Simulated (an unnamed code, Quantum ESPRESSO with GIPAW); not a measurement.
# The ²⁹Si spectrum of K₂SiO₃ glass and what it is made of

Silicate glass of composition K₁₀Si₅O₁₅, as a cell of 30 atoms that classical molecular dynamics quenched from the melt and PBE relaxed. GIPAW shieldings (PBE, Quantum ESPRESSO) of its 5 Si atoms became shifts by a line fitted to 11 measured values of crystals (zero: tetramethylsilane), with a scatter of 1.4 ppm. The spectrum is drawn for fast spinning at 18.8 T, each atom's line broadened by 4 ppm. The legend counts the atoms of each kind, Qⁿ having n bridging oxygens.

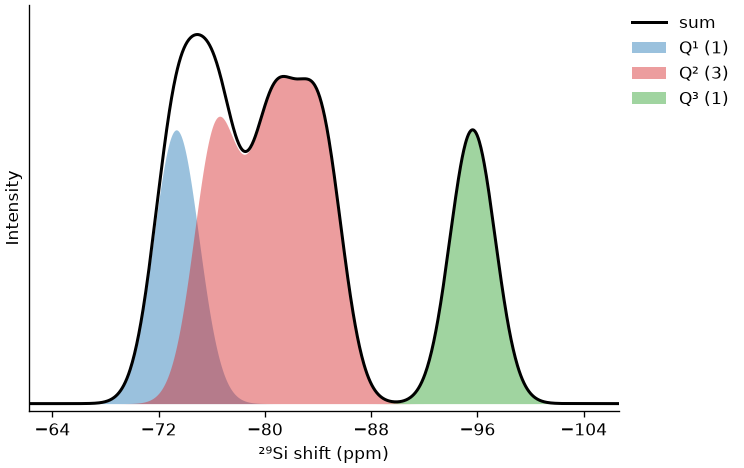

On average the isotropic shift is −73.3 ppm for Q¹ (one atom), −80.4 ppm for Q² and −95.6 ppm for Q³ (one atom). No two atoms of a glass have quite the same surroundings, which spreads their shifts into a band. Its humps here come from there being just 5 atoms. The cell is small and was quenched fast, so it shows how the kinds of atom differ, not how many of each a real glass holds.

Values given without a source come from calculations.

Wall times in the study that this comes from, which may hold more runs than are used here (PBE, K2SiO3, 30 atoms), on shared hosts:

| program | run | k-mesh | cutoff | hardware | wall time |
| --- | --- | --- | --- | --- | --- |
| unnamed code | cell relaxation | 2×2×2 | 420 eV | 4 threads of Arm Neoverse V2 | 4.6 min |
| unnamed code | SCF and fields at the nuclei | 2×2×2 | 420 eV | 4 threads of Arm Neoverse V2 | 13 s |

Each time is that of one step. Some steps read the files of earlier runs, which need not all be listed here.

[This study's Quantum ESPRESSO runs used a patched development version (8.0dev).]
